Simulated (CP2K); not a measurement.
# Dimethyl sulfite: bond lengths and angles

Dimethyl sulfite (C₂H₆O₃S), its geometry optimised with PBE in CP2K. Hydrogen atoms carry no label.

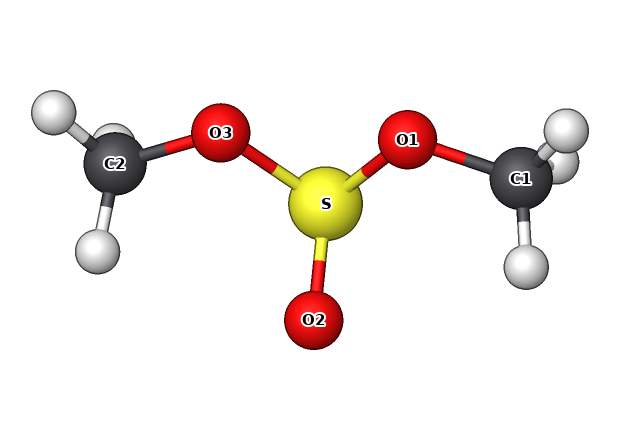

The atoms other than hydrogen don't lie in one plane. Among the bonds without hydrogen the shortest is a C–O bond with 1.454 Å, the longest an O–S bond with 1.660 Å.

| bond | length (Å) |
| --- | --- |
| C1–O1 | 1.454 |
| O1–S | 1.660 |
| S–O2 | 1.466 |
| S–O3 | 1.654 |
| O3–C2 | 1.454 |

| angle | degrees |
| --- | --- |
| C1–O1–S | 112.1 |
| O1–S–O2 | 109.7 |
| O1–S–O3 | 88.1 |
| O2–S–O3 | 108.9 |
| S–O3–C2 | 112.6 |

Cost of the run (CP2K, relaxation, PBE, C2H6O3S, 12 atoms, basis TZV2P-MOLOPT): 19 min of wall time on 2 threads of Arm Neoverse V1, shared host.
